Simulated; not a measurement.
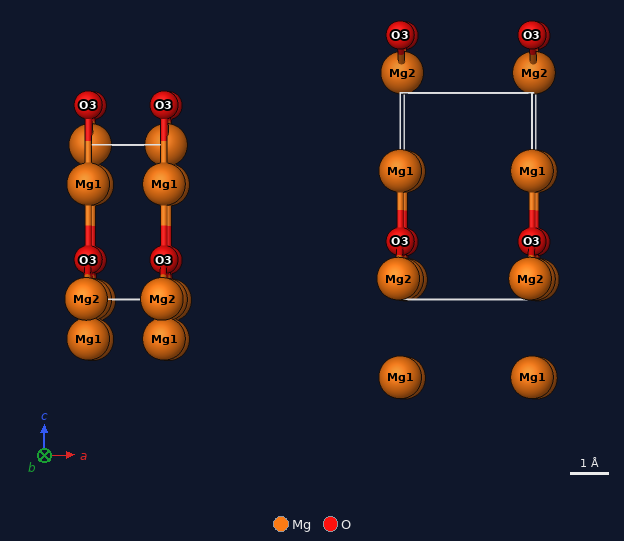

Two geometries of crystalline Mg₂O (a generated structure, set up in Pmm2) (coarse preliminary run), drawn at one scale. One is the start of a relaxation, the other its converged end. The picture is a ball-and-stick view of the cell of the calculation, seen from a free direction.

The calculation used an electronic-structure code, DFT PBE, scalar-relativistic, plane waves, PAW. Set-up: plane-wave cutoff 420 eV; k-point mesh 8 × 6 × 4; occupations gaussian; smearing width 0.1 eV; no spin polarisation; cell and atoms relaxed; force threshold 0.04 eV/Å; at most 70 steps.

Which geometry has the lower energy?

The right one is the relaxed one. The energy falls by 10.086 eV per cell of the calculation in 22 accepted moves (26 points after the start). Largest force component: 7.4 eV/Å at the start, 0.016 eV/Å at the end. Pressure: 105.43 GPa at the start and 0.01 GPa at the end. The SCF was repeated 4 times at an unchanged geometry on a basis and grid sized afresh for the cell, which shifted the energy by 0.756 eV per cell of the calculation at most. The atom that moves furthest relative to the cell is Mg1 (0.68 Å along −c). By element the largest moves are Mg 0.68 Å, O 0.13 Å. Cell: a 2.037 → 3.543 Å (+73.9 %), b 3.425 → 3.236 Å (−5.5 %), c 4.153 → 5.544 Å (+33.5 %). Volume +119.4 %. Among the contacts that change: Mg1–O3 2.125 → 3.649 Å, Mg1–Mg1 2.037 → 3.543 Å, Mg1–Mg2 2.015 → 3.100 Å, Mg1–O3 (another image) 2.028 → 1.896 Å. Near contacts open: Mg1–O3 (2.13 → 3.65 Å). The space group stays Pmm2 (No. 25).

Limits of the set-up: the k-point mesh may be coarse for a cell with partly filled bands.

Run time: the PBE cell relaxation behind this (3 atoms in its input) took 1.9 min of wall time on one thread of Arm Neoverse V1, with a peak memory of 0.36 GiB. Command: `dft run input.yaml --threads 1 --pin off --max-ram 2560MiB --backend cpu --events-out ev --progress --plain --runs-dir out`. The host was shared with other jobs. The program was a development build.
